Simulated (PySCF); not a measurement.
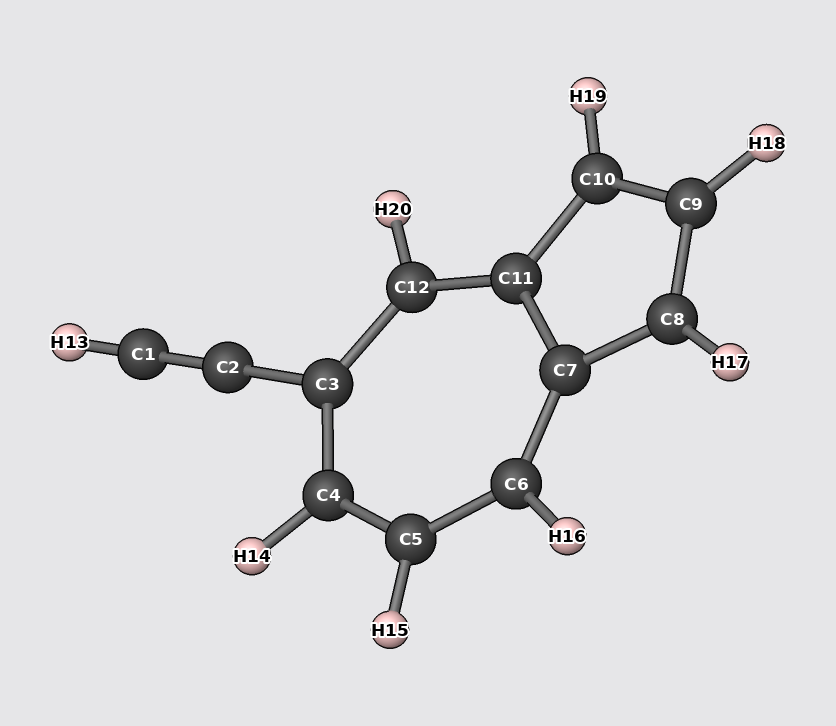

The questions are on Hirshfeld charges. The computed structure is the end point of a GFN2-xTB optimisation. No frequency run is at hand to confirm it as a minimum. Method: PBE0/pcSseg-1, gas phase (PySCF 2.14.0).

### Which atom carries the highest charge (most positive or least negative)?

H13 (0.09 e).

### And the lowest?

C1 (−0.11 e).

Give the Hirshfeld charges atom by atom.

```csv
atom,value (e)
C1,−0.11
C2,−0.05
C3,0.00
C4,−0.02
C5,−0.05
C6,−0.01
C7,−0.01
C8,−0.08
C9,−0.05
C10,−0.08
C11,−0.01
C12,−0.01
H13,0.09
H14,0.05
H15,0.05
H16,0.06
H17,0.05
H18,0.05
H19,0.05
H20,0.06
```

The PBE0/pcSseg-1 NMR shielding run behind this (20 atoms in its input) needed 60 s (wall time) on one thread of Arm Neoverse V1, with a peak memory of 1 GiB. The host was shared, so the time is rough.
